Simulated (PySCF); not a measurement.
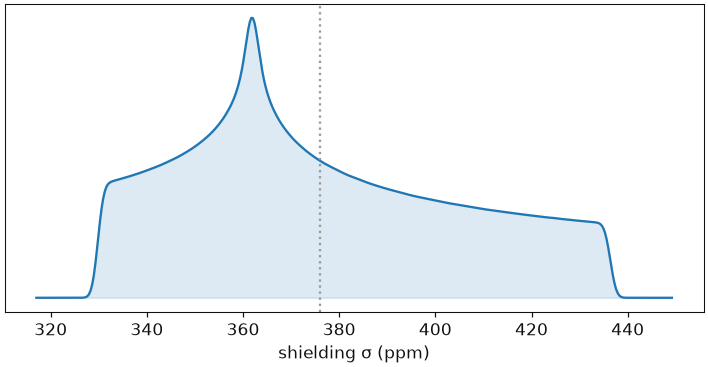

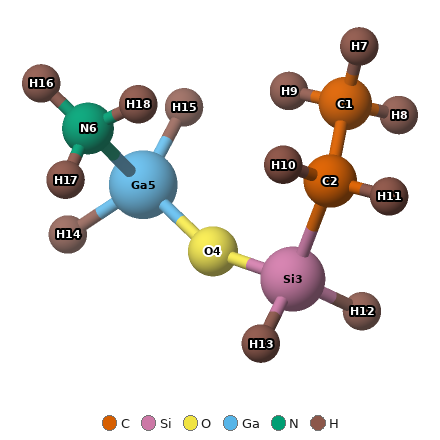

Static powder pattern (²⁹Si) from GIAO shielding tensors of C₂H₁₂GaNOSi, SMILES CC[SiH2][O][GaH2-][NH3+], singlet, PBE0/pcSseg-1, PySCF, at a GFN2-xTB geometry (no frequency check); absolute shielding, one fixed geometry of the isolated molecule without any motion, no dipolar terms. The dotted line is the isotropic value; skew is 3(σiso − σ22)/span.

> The pattern belongs to Si3. Give the principal values, span and skew.

Si3: σ11, σ22, σ33 = 330, 362, 436 ppm, isotropic 376, span 107 ppm, skew 0.40.

Note: the tight-binding geometry is rougher than a DFT one and adds to the error; relativity, spin-orbit coupling included, is left out, which matters for Ga nuclei and their neighbours; one conformer of a flexible molecule.

The PBE0/pcSseg-1 NMR shielding run behind this (18 atoms in its input) took 38 s on one thread of Arm Neoverse V2, with a peak memory of 0.81 GiB. The host was shared with other jobs.
